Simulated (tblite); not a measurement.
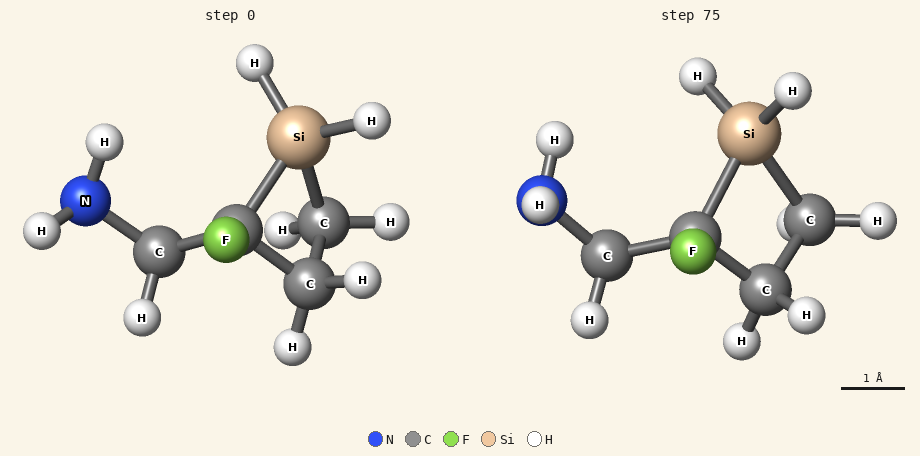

The structure of C₄H₁₀FNSi before (left) and after (right) a relaxation, at one scale.

Style: ball-and-stick. Shown at a tilt.

These are results of tblite, GFN2-xTB geometry optimisation, gas phase, not measurements. 

> Summarise the run.

An H atom moves most after the best rigid fit: 1.02 Å. By element the largest moves are H 1.02 Å, C 0.44 Å, N 0.31 Å, F 0.23 Å, Si 0.22 Å. Near-neighbour distances that change, for instance: C–Si 1.836 → 1.936 Å, C–Si 1.847 → 1.912 Å, C–C 1.471 → 1.530 Å, C–H 1.127 → 1.089 Å. Bond angles that change, for instance: C–C–C 90.8° → 99.7°, C–Si–H 109.7° → 117.1°, C–C–H 115.7° → 108.4°. Among other motions, torsion angles change about C–N by about 45°, C–Si by about 25°, C–C by about 25°. Over 75 geometry steps the energy falls by 95.0 kJ/mol. The run took 1.5 s on 1 thread of Intel(R) Xeon(R) Processor @ 2.50GHz, on a shared host.
